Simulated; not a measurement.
# LiH (001) on SrIrO3(001): work function and capacitance, part 5 of 8

Aim: how a film of LiH (001) changes the work function of SrIrO3(001), and how thick it looks to a field.

Plane-wave DFT, LDA, built-in PAW (the session's first sound run).

So far. Step 6 (Relaxing in the field, 19 atoms, units 1, field 0.1 V/Å): The dipole is -0.103 e·Å. Step 7 (Field on, atoms free, 19 atoms, units 1, field -0.1 V/Å): The dipole is -0.393 e·Å.

### 8. Film on the metal, relaxed, 23 atoms, units 2

System of this step: 2 units of LiH (001) on SrIrO3(001). The cell holds 23 atoms: 3 Sr, 9 O, 3 Ir, 4 Li and 4 H. Its edges and angles: a = 4.080 Å, b = 4.080 Å, c = 31.662 Å, α = 90.0°, β = 90.0°, γ = 90.0°. Regions: metal, 15 atoms (3 Sr, 9 O and 3 Ir); film, 8 atoms (4 Li and 4 H). Vacuum lies along c.

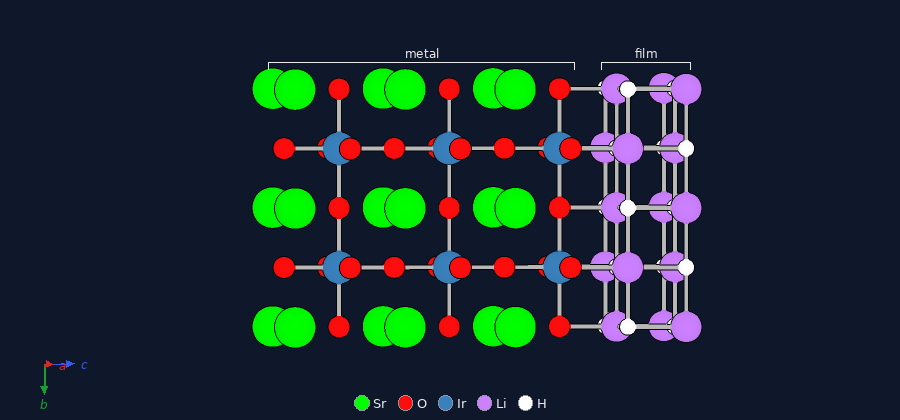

The cell of this step (strontium green, oxygen red, iridium blue, lithium purple, hydrogen white). 1×2×1 cells are drawn. Some periodic images of atoms are drawn too.

The next thickness, treated alike, to see whether the work function has settled and what the added layers screen.

File input.yaml:

```yaml
crystal:
  lattice:
    - [4.0800000039, 0.0, 0.0]
    - [0.0, 4.0800000039, 0.0]
    - [0.0, 0.0, 31.6624718662]
  atoms:
    - { symbol: Sr, position: [0.0, 0.0, 0.2842481799] }
    - { symbol: O, position: [0.5, 0.5, 0.2842481799] }
    - { symbol: Ir, position: [0.5, 0.5, 0.345029738] }
    - { symbol: O, position: [0.0, 0.5, 0.345029738] }
    - { symbol: O, position: [0.5, 0.0, 0.345029738] }
    - { symbol: Sr, position: [0.0, 0.0, 0.4058112961] }
    - { symbol: O, position: [0.5, 0.5, 0.4058112961] }
    - { symbol: Ir, position: [0.5, 0.5, 0.4665928542] }
    - { symbol: O, position: [0.0, 0.5, 0.4665928542] }
    - { symbol: O, position: [0.5, 0.0, 0.4665928542] }
    - { symbol: Sr, position: [0.0, 0.0, 0.5273744123] }
    - { symbol: O, position: [0.5, 0.5, 0.5273744123] }
    - { symbol: Ir, position: [0.5, 0.5, 0.5881559704] }
    - { symbol: O, position: [0.0, 0.5, 0.5881559704] }
    - { symbol: O, position: [0.5, 0.0, 0.5881559704] }
    - { symbol: Li, position: [0.5, 0.0, 0.6513222326] }
    - { symbol: Li, position: [0.0, 0.5, 0.6513222326] }
    - { symbol: H, position: [0.5, 0.5, 0.6513222326] }
    - { symbol: H, position: [0.0, 0.0, 0.6513222326] }
    - { symbol: Li, position: [0.5, 0.5, 0.7157518201] }
    - { symbol: Li, position: [0.0, 0.0, 0.7157518201] }
    - { symbol: H, position: [0.5, 0.0, 0.7157518201] }
    - { symbol: H, position: [0.0, 0.5, 0.7157518201] }
kpoints:
  mp_grid: { grid: [8, 8, 1] }
hamiltonian:
  xc: lda
scf:
  occupations: { method: fermi_dirac, width: 0.1 }
  convergence: { dr2_threshold: 1.0e-09 }
efield:
  axis: 3
  dipole_correction: true
  ramp_position: 0.97
  ramp_width: 0.06
relax:
  f_tol: 0.005
  max_steps: 90
  constraints: [{ sites: [0, 1, 2, 3, 4] }]
output:
  dos: { projected: true, e_range: [-8, 6] }
  bader: true
  write_potential: true
  write_density: true
  volumetric_format: npy
  elf: true
```

Started as:

```
dft run input.yaml --threads 4 --pin off --max-ram 12288MiB --backend cpu --events-out ev --progress --plain --runs-dir out
```

Numbers of over 12 decimals in the logs are rounded to 6 here.

Log:

```text
[...]
Crystal: 23 atoms, lattice volume = 527.066 Å³
Basis set: ecut = 420 eV, 10297 PW (Γ)
Bands: 99, of which v1, the nominal top of the filled ones, is band 76 counted from 1 (75 counted from 0)
Symmetry: 8 space group operations
[...]
k-points: 15 of 64
[...]
SCF iter   1: F=—  HF=-51192.635813 eV  |F-HF|=—  |Δ(HF+E_count)|=         —  Δρ=1.48e-2  dr2=3.02e0  ethr=1.77e-3  p=-0.020 e·Å  D=-7.03e-3 V/Å  ΔV_dip=0.22 eV  dr2_dipole=4.16e-1  V_vac-E_F(+/−)=2.24/2.02 eV  ⟨swp⟩=8.9  Hψ=7683  notcnv=0  defer=66
[...]
SCF iter  17: F=-51192.330248 eV  HF=-51192.330248 eV  |F-HF|=8.73e-11  |Δ(HF+E_count)|=  3.64e-11  Δρ=1.77e-7  dr2=2.72e-10  ethr=1.00e-12  p=-0.157 e·Å  D=-5.41e-2 V/Å  ΔV_dip=1.71 eV  dr2_dipole=1.40e-11  V_vac-E_F(+/−)=3.49/1.78 eV  ⟨swp⟩=16.7  Hψ=10932  notcnv=0
SCF 1 converged in 17 iterations: F = -51192.330248 eV  dr2 = 2.72e-10
[...]
relax step   1: F+E_penalty+E_count = -51192.33024836 eV  Δ(F+E_penalty+E_count) = +0.000e0 eV  max|allowed force component| = 2.400e0 eV/Å  Δτ_max = 0.0000 Å  (17 SCF iters, accepted)
[...]
SCF iter   1: F=—  HF=-51193.103166 eV  |F-HF|=—  |Δ(HF+E_count)|=         —  Δρ=1.26e-2  dr2=5.70e0  ethr=3.10e-3  p=-0.157 e·Å  D=-5.41e-2 V/Å  ΔV_dip=1.71 eV  dr2_dipole=1.42e0  V_vac-E_F(+/−)=3.54/1.83 eV  ⟨swp⟩=3.4  Hψ=3117  notcnv=0  defer=134
[...]
SCF iter  16: F=-51192.936660 eV  HF=-51192.936660 eV  |F-HF|=1.75e-10  |Δ(HF+E_count)|=  4.44e-10  Δρ=2.62e-7  dr2=6.35e-10  ethr=1.00e-12  p=-0.158 e·Å  D=-5.41e-2 V/Å  ΔV_dip=1.71 eV  dr2_dipole=4.89e-15  V_vac-E_F(+/−)=3.48/1.77 eV  ⟨swp⟩=14.2  Hψ=9811  notcnv=0
SCF 2 converged in 16 iterations: F = -51192.936660 eV  dr2 = 6.35e-10
relax step   2: F+E_penalty+E_count = -51192.93665972 eV  Δ(F+E_penalty+E_count) = -6.064e-1 eV  max|allowed force component| = 2.213e0 eV/Å  Δτ_max = 0.1949 Å  (16 SCF iters, accepted)
SCF iter   1: F=—  HF=-51193.523857 eV  |F-HF|=—  |Δ(HF+E_count)|=         —  Δρ=2.06e-2  dr2=1.15e1  ethr=3.10e-3  p=-0.158 e·Å  D=-5.41e-2 V/Å  ΔV_dip=1.71 eV  dr2_dipole=3.04e0  V_vac-E_F(+/−)=3.54/1.83 eV  ⟨swp⟩=5.3  Hψ=4679  notcnv=0  defer=101
[...]
SCF iter  17: F=-51193.030962 eV  HF=-51193.030962 eV  |F-HF|=8.44e-10  |Δ(HF+E_count)|=   2.03e-9  Δρ=2.95e-7  dr2=9.19e-10  ethr=1.00e-12  p=-0.179 e·Å  D=-6.13e-2 V/Å  ΔV_dip=1.94 eV  dr2_dipole=1.67e-13  V_vac-E_F(+/−)=3.68/1.74 eV  ⟨swp⟩=14.0  Hψ=10122  notcnv=0
SCF 3 converged in 17 iterations: F = -51193.030962 eV  dr2 = 9.19e-10
relax step   3: F+E_penalty+E_count = -51193.03096170 eV  Δ(F+E_penalty+E_count) = -9.430e-2 eV  max|allowed force component| = 4.369e0 eV/Å  Δτ_max = 0.1947 Å  (17 SCF iters, accepted)
[... from here on, the SCF cycles and remarks between the steps are left out ...]
relax step   4: F+E_penalty+E_count = -51193.37768337 eV  Δ(F+E_penalty+E_count) = -3.467e-1 eV  max|allowed force component| = 1.903e0 eV/Å  Δτ_max = 0.1915 Å  (18 SCF iters, accepted)
relax step   5: F+E_penalty+E_count = -51193.44329612 eV  Δ(F+E_penalty+E_count) = -6.561e-2 eV  max|allowed force component| = 1.007e0 eV/Å  Δτ_max = 0.2000 Å  (14 SCF iters, accepted)
relax step   6: F+E_penalty+E_count = -51193.48712401 eV  Δ(F+E_penalty+E_count) = -4.383e-2 eV  max|allowed force component| = 1.801e-1 eV/Å  Δτ_max = 0.1891 Å  (14 SCF iters, accepted)
relax step   7: F+E_penalty+E_count = -51193.49802534 eV  Δ(F+E_penalty+E_count) = -1.090e-2 eV  max|allowed force component| = 7.658e-2 eV/Å  Δτ_max = 0.0464 Å  (14 SCF iters, accepted)
relax step   8: F+E_penalty+E_count = -51193.49900888 eV  Δ(F+E_penalty+E_count) = -9.835e-4 eV  max|allowed force component| = 2.475e-2 eV/Å  Δτ_max = 0.0250 Å  (15 SCF iters, accepted)
relax step   9: F+E_penalty+E_count = -51193.49932478 eV  Δ(F+E_penalty+E_count) = -3.159e-4 eV  max|allowed force component| = 8.480e-3 eV/Å  Δτ_max = 0.0090 Å  (13 SCF iters, accepted)
relax step  10: F+E_penalty+E_count = -51193.49933920 eV  Δ(F+E_penalty+E_count) = -1.442e-5 eV  max|allowed force component| = 6.934e-3 eV/Å  Δτ_max = 0.0012 Å  (9 SCF iters, accepted)
relax step  11: F+E_penalty+E_count = -51193.49933867 eV  Δ(F+E_penalty+E_count) = +5.278e-7 eV  max|allowed force component| = 1.047e-2 eV/Å  Δτ_max = 0.0012 Å  (8 SCF iters, rejected (line search))
SCF iter   1: F=—  HF=-51193.498539 eV  |F-HF|=—  |Δ(HF+E_count)|=         —  Δρ=2.75e-5  dr2=1.51e-5  ethr=1.41e-7  p=-0.168 e·Å  D=-5.78e-2 V/Å  ΔV_dip=1.83 eV  dr2_dipole=4.73e-6  V_vac-E_F(+/−)=3.56/1.73 eV  ⟨swp⟩=2.0  Hψ=1989  notcnv=0
[...]
SCF iter   8: F=-51193.499341 eV  HF=-51193.499341 eV  |F-HF|=2.18e-11  |Δ(HF+E_count)|=  3.86e-10  Δρ=1.86e-7  dr2=2.91e-10  ethr=1.00e-12  p=-0.168 e·Å  D=-5.78e-2 V/Å  ΔV_dip=1.83 eV  dr2_dipole=2.39e-12  V_vac-E_F(+/−)=3.56/1.73 eV  ⟨swp⟩=8.7  Hψ=8258  notcnv=0
SCF 12 converged in 8 iterations: F = -51193.499341 eV  dr2 = 2.91e-10
relax step  12: F+E_penalty+E_count = -51193.49934071 eV  Δ(F+E_penalty+E_count) = -1.504e-6 eV  max|allowed force component| = 2.077e-3 eV/Å  Δτ_max = 0.0004 Å  (8 SCF iters, accepted)
[...]
SCF converged after 8 iterations
Free energy (F): -51193.499341 eV
[...]
Internal energy: -51193.108272 eV  (E = F + TS)
E sigma→0 (E₀):  -51193.303807 eV
Entropy (-TS):   -0.391068 eV (-17.003 meV/atom)
Fermi energy:    3.280043 eV
Dipole field:    D = -0.057814 V/Å  (p = -0.168397 e·Å, saw-weighted, corrected)
Work function:   Φ+ = 3.5643 eV   Φ− = 1.7337 eV
[...]
--- Forces (eV/Å), atoms counted from 1 ---
  atom   1  Sr     0.00000000     0.00000000     2.22782742
  atom   2  O     -0.00000000     0.00000000    -1.01225841
  atom   3  Ir    -0.00000000     0.00000000    -0.16604949
  atom   4  O     -0.00000000     0.00000000    -0.52454715
  atom   5  O     -0.00000000     0.00000000    -0.52454715
  atom   6  Sr    -0.00000000     0.00000000    -0.00005165
  atom   7  O      0.00000000     0.00000000     0.00016786
  atom   8  Ir    -0.00000000     0.00000000    -0.00011774
  atom   9  O     -0.00000000    -0.00000000    -0.00004602
  atom  10  O      0.00000000     0.00000000    -0.00004602
  atom  11  Sr     0.00000000    -0.00000000     0.00017160
  atom  12  O     -0.00000000     0.00000000    -0.00164499
  atom  13  Ir     0.00000000     0.00000000     0.00207670
  atom  14  O     -0.00000000     0.00000000    -0.00102301
  atom  15  O      0.00000000     0.00000000    -0.00102301
  atom  16  Li     0.00000000     0.00000000     0.00020503
  atom  17  Li    -0.00000000    -0.00000000     0.00020503
  atom  18  H      0.00000000    -0.00000000     0.00110032
  atom  19  H     -0.00000000    -0.00000000    -0.00013589
  atom  20  Li    -0.00000000    -0.00000000    -0.00022331
  atom  21  Li     0.00000000    -0.00000000     0.00031352
  atom  22  H     -0.00000000     0.00000000     0.00000188
  atom  23  H      0.00000000    -0.00000000     0.00000188
  max |Σ_I F_I| component: 3.57e-4 eV/Å
--- Band table (eV; the first three rows and the last of 15) ---
  k-point 0: bands = [... 72 lower, 2.2015, 2.2015, 2.6303, 2.6425, 2.7520, 3.2607, 3.2607, 3.3118, ... 19 higher]
  k-point 1: bands = [... 72 lower, 2.1487, 2.1903, 2.4113, 3.0822, 3.1231, 3.2516, 3.2792, 3.6011, ... 19 higher]
  k-point 2: bands = [... 72 lower, 2.1523, 2.2948, 2.3366, 3.1942, 3.2322, 3.3686, 3.5596, 3.9468, ... 19 higher]
  k-point 14: bands = [... 72 lower, 3.4007, 3.5876, 3.7112, 3.7112, 3.7677, 5.0235, 6.3398, 6.3398, ... 19 higher]
--- Relaxed structure (12 steps of the walk, 11 accepted, 0 SCFs on fresh bases) ---
  F+E_penalty+E_count = -51193.49934071 eV   max|allowed force component| = 2.077e-3 eV/Å
  atoms:
    - { symbol: Sr, position: [0.0, 0.0, 0.284248] }
    - { symbol: O, position: [0.5, 0.5, 0.284248] }
    - { symbol: Ir, position: [0.5, 0.5, 0.345030] }
    - { symbol: O, position: [0.0, 0.5, 0.345030] }
    - { symbol: O, position: [0.5, 0.0, 0.345030] }
    - { symbol: Sr, position: [1.0071327233366882e-18, 0.0, 0.406479] }
    - { symbol: O, position: [0.5, 0.5, 0.405022] }
    - { symbol: Ir, position: [0.5, 0.5, 0.464352] }
    - { symbol: O, position: [-8.966921334467225e-18, 0.5, 0.460646] }
    - { symbol: O, position: [0.5, 0, 0.460646] }
    - { symbol: Sr, position: [2.431206314243407e-18, 0.0, 0.528987] }
    - { symbol: O, position: [0.5, 0.5, 0.523283] }
    - { symbol: Ir, position: [0.5, 0.5, 0.587285] }
    - { symbol: O, position: [-1.6796145736074177e-17, 0.5, 0.577016] }
    - { symbol: O, position: [0.5, 0.0, 0.577016] }
    - { symbol: Li, position: [0.5, 0.0, 0.637899] }
    - { symbol: Li, position: [-2.023882685562732e-17, 0.5, 0.637899] }
    - { symbol: H, position: [0.5, 0.5, 0.638369] }
    - { symbol: H, position: [-7.919208904544135e-18, 0, 0.646070] }
    - { symbol: Li, position: [0.5, 0.5, 0.707492] }
    - { symbol: Li, position: [-2.2298668161080174e-17, 0.0, 0.700963] }
    - { symbol: H, position: [0.5, 0.0, 0.703833] }
    - { symbol: H, position: [-1.7970634575941746e-17, 0.5, 0.703833] }
--- Bader charges: 23 sites ---
  site symbol  charge [e]  shift [e]
     0     Sr      1.5472     0.0000
     1      O     -1.2374     0.0006
     2     Ir      1.6818     0.0019
     3      O     -1.1166     0.0017
     4      O     -1.1166     0.0017
     5     Sr      1.5894     0.0000
     6      O     -0.9992     0.0026
     7     Ir      1.7634     0.0001
     8      O     -1.0935     0.0017
     9      O     -1.0935     0.0017
    10     Sr      1.5950     0.0001
    11      O     -1.0102     0.0012
    12     Ir      1.1056     0.0060
    13      O     -1.0811     0.0017
    14      O     -1.0811     0.0017
    15     Li      0.8431     0.0011
    16     Li      0.8431     0.0011
    17      H     -0.3637     0.0004
    18      H     -0.7753     0.0008
    19     Li      0.8611     0.0008
    20     Li      0.8367     0.0010
    21      H     -0.8491     0.0008
    22      H     -0.8491     0.0008
  estimated error of the sums over rays = 5.1e-4 e
```

It took 6.6 min on 4 threads of Arm Neoverse V1, shared host; peak memory 1.8 GiB.

The steps of the relaxation:

| step | energy less that of the first step (eV) | largest force component (eV/Å) |
| --- | --- | --- |
| 1 | 0.0000 | 2.4002 |
| 2 | -0.6064 | 2.2132 |
| 3 | -0.7007 | 4.3692 |
| 4 | -1.0474 | 1.9035 |
| 5 | -1.1130 | 1.0065 |
| 6 | -1.1569 | 0.1801 |
| 7 | -1.1678 | 0.0766 |
| 8 | -1.1688 | 0.0247 |
| 9 | -1.1691 | 0.0085 |
| 10 | -1.1691 | 0.0069 |
| 11 | -1.1691 | 0.0105 |
| 12 | -1.1691 | 0.0021 |

Relaxation step 11 was tried and not accepted.

Forces are held to the 8 operations that the run works with; a distortion that breaks them can't arise in this run.

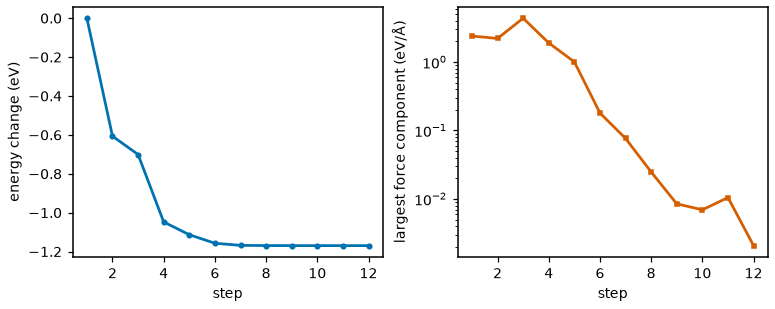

Energy and largest force along the relaxation.

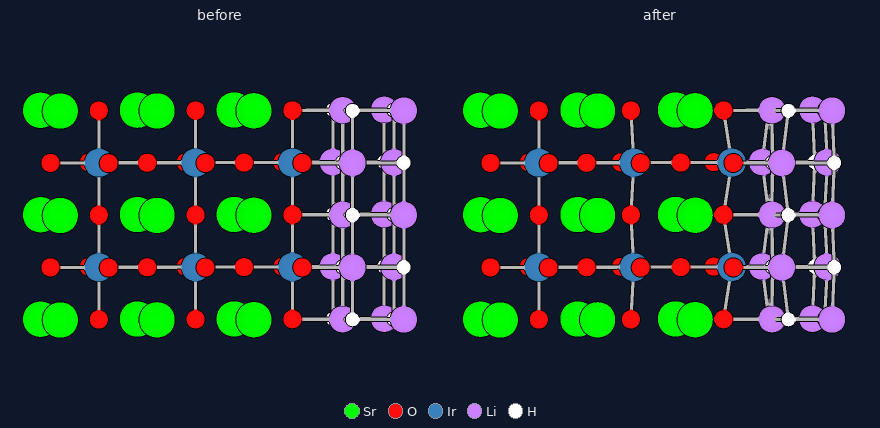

Before and after, at one scale.

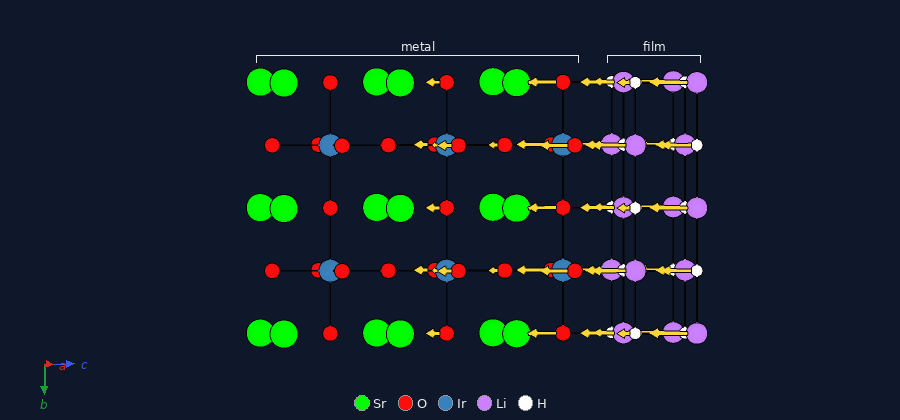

Displacements in the relaxation, exaggerated; the longest in the cell stands for 0.47 Å. 1×2×1 cells are drawn. Some periodic images of atoms are drawn too.

The atoms that moved most (Å):

| atom | dx | dy | dz | length |
| --- | --- | --- | --- | --- |
| Li21 | 0.000 | 0.000 | -0.468 | 0.468 |
| Li16 | 0.000 | 0.000 | -0.425 | 0.425 |
| Li17 | 0.000 | 0.000 | -0.425 | 0.425 |
| H18 | 0.000 | 0.000 | -0.410 | 0.410 |
| H22 | 0.000 | 0.000 | -0.377 | 0.377 |
| H23 | 0.000 | 0.000 | -0.377 | 0.377 |
| O15 | 0.000 | 0.000 | -0.353 | 0.353 |
| O14 | 0.000 | 0.000 | -0.353 | 0.353 |

Numbers from this step:

* energy at zero smearing: -51193.3038 eV
* work function, upper face: 3.564 eV
* work function, lower face: 1.734 eV
* dipole along the normal: -0.1684 e·Å
* step between the vacuum levels: 1.831 eV

The density of states has structure finer than the step of the table below, so its rows give means over 0.5 eV, whole bins alone (the curve runs from -8 to 2 eV). Peaks (eV: height): -3.47: 27.9, -3.37: 25.7, -2.91: 23.5, -2.84: 17.2, -2.21: 28.1, -1.51: 18.1, -0.07: 27.8.

Density of states against energy, zero at the Fermi level; means over each step:

| energy (eV) | density of states (states/eV a cell) |
| --- | --- |
| -7.5 | 6.27 |
| -7.0 | 9.15 |
| -6.5 | 8.35 |
| -6.0 | 9.70 |
| -5.5 | 11.3 |
| -5.0 | 9.18 |
| -4.5 | 6.85 |
| -4.0 | 6.52 |
| -3.5 | 14.3 |
| -3.0 | 13.5 |
| -2.5 | 11.2 |
| -2.0 | 9.88 |
| -1.5 | 5.20 |
| -1.0 | 8.84 |
| -0.5 | 8.69 |
| 0.0 | 11.5 |
| 0.5 | 4.19 |
| 1.0 | 3.55 |
| 1.5 | 3.75 |

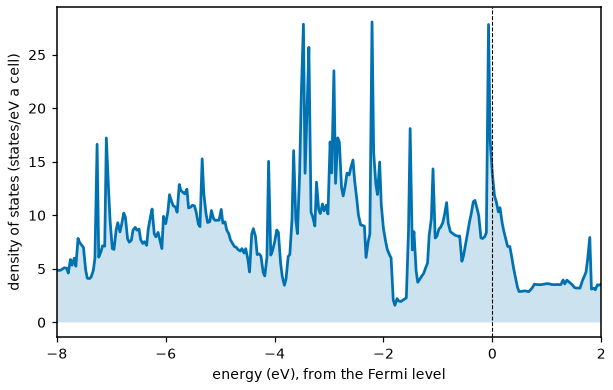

Density of states against energy.

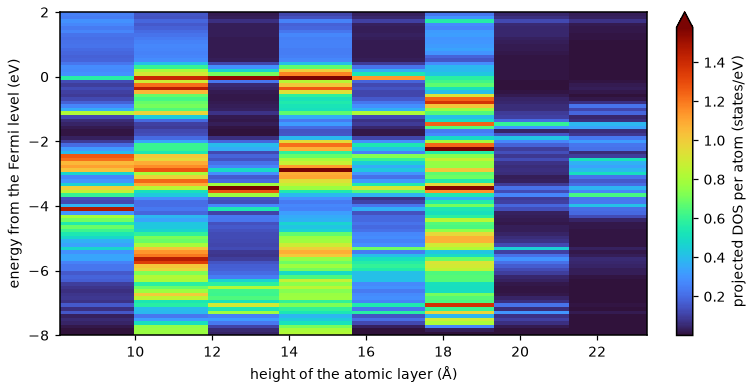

Projected DOS per atom over height of the atomic layer and energy from the Fermi level. Layers: SrO IrO2 SrO IrO2 SrO IrO2 Li2H2 Li2H2 from below.

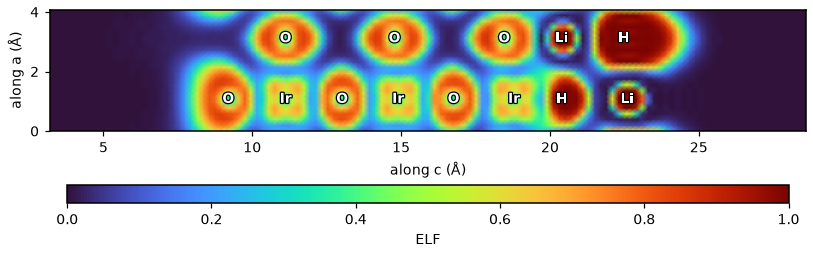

ELF in the ca plane at fractional y = 0.500, with atoms of O and Ir and Li and H within 0.2 Å of it. It is the smooth field of the valence electrons, not physical close to the nuclei. The map starts off the cell's origin, so that atoms lie inside it. The far vacuum is left out of the map.

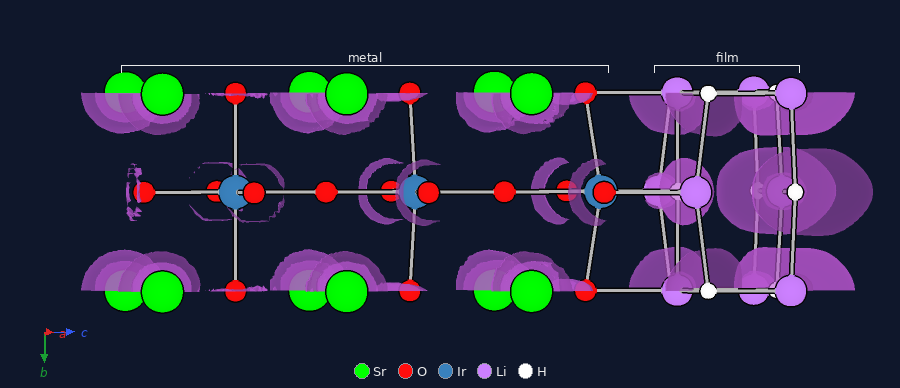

Surface of ELF = 0.85.

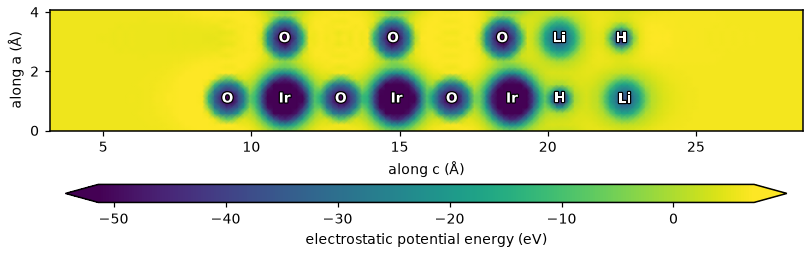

Electrostatic potential energy in the ca plane at fractional y = 0.500, with atoms of O and Ir and Li and H within 0.2 Å of it. With pseudopotentials it is smooth inside the atoms' cores, unlike the true potential. The map starts off the cell's origin, so that atoms lie inside it. The far vacuum is left out of the map.

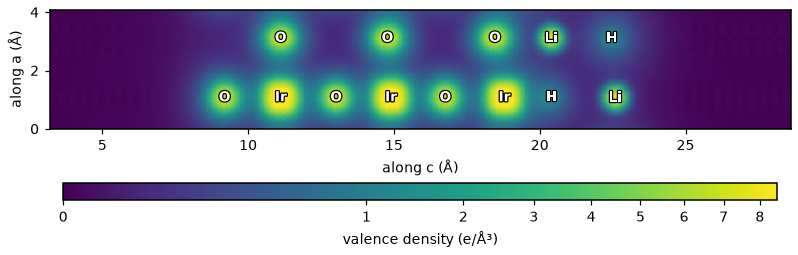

Valence density in the ca plane at fractional y = 0.500, with atoms of O and Ir and Li and H within 0.2 Å of it. It is the smooth field of the valence electrons, not physical close to the nuclei. The map starts off the cell's origin, so that atoms lie inside it. The colour scale is stretched toward low values. The far vacuum is left out of the map.

The relaxation took 12 steps and lowered the energy by 1.2 eV; the largest force on the free atoms ends at 0.0021 eV/Å.

The work function is now 3.56 eV, -1.79 eV from the bare metal.

(Continued in part 6 of 8.)

[Logs are printed without paths, hosts, clocks, repeated set-up lines and the standing remarks that a program may print on its own settings, such as how far it seeks lower states.]

[Hosts, paths, dates, database ids (printed as entryN), source tags and the programs' standing remarks are cut or masked in the printed files.]

[Maps of the electrostatic potential energy from the program leave out the sawtooth potential of an applied field or a dipole correction, so their vacuum need not be flat; planar profiles and work functions include it.]
